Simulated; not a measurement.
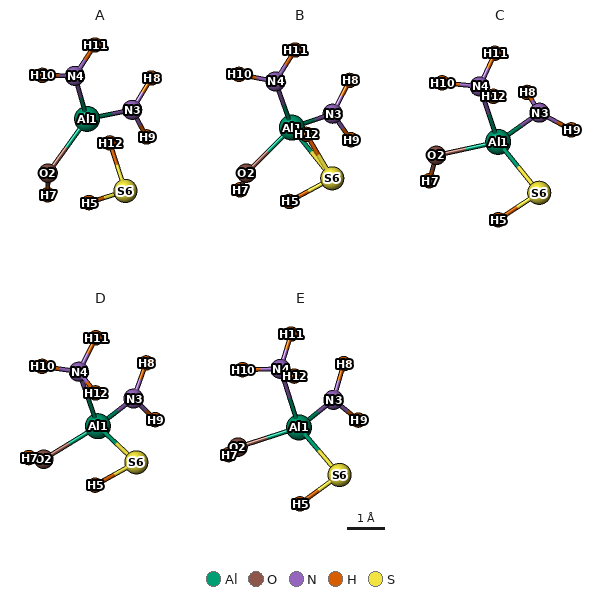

5 geometries from one relaxation of AlN2H7SO, in shuffled order. The picture is a ball-and-stick view, seen from a free direction.

The run was meant to prepare an end point of a later path (reaction) calculation, from a guessed geometry; whether the relaxed structure still is that end point isn't judged here.

All numbers below come from RKS PBE/def2-SVP. Settings: no spin polarisation; force threshold 0.03 eV/Å; at most 50 steps.

> Order the frames from highest to lowest energy.

A, B, D, E, C. They are steps 0, 6, 12, 21, 35, at +1.416 eV, +1.227 eV, +0.513 eV, +0.134 eV relative to the last. The atom that moves furthest after the best rigid fit is H12 (1.36 Å). Largest moves by element: H 1.36 Å, S 1.12 Å, Al 0.77 Å, O 0.59 Å, N 0.47 Å. Some distances before and after: S6–H12 1.372 → 3.019 Å, N4–H12 2.513 → 1.031 Å, Al1–S6 3.554 → 2.260 Å, Al1–N4 1.788 → 2.048 Å. New bonds form, among them: Al1–S6 (3.55 → 2.26 Å), N4–H12 (2.51 → 1.03 Å). Bonds break, among them: S6–H12 (1.37 → 3.02 Å). Among the angles between lasting bonds that change: O2–Al1–N4 112.9° → 92.7°, N3–Al1–N4 124.0° → 103.9°, Al1–N4–H11 126.1° → 112.6°. After 29 accepted moves (35 points after the start) the energy has fallen by 1.416 eV. The largest force component goes from 1.2 to 0.017 eV/Å. The line search rejected the trial steps at points 16, 20, 26, 29, 31, 34 of the run, counted from 0. Cost: 73 s on 2 threads of Intel(R) Xeon(R) Platinum 8375C CPU @ 2.90GHz (Ice Lake), with other jobs on the host, peak memory 0.17 GiB.

Limits of the set-up: the start holds two separate molecules, 2.3 Å apart at their closest, whose relative position is a soft coordinate and is computed without a dispersion correction.
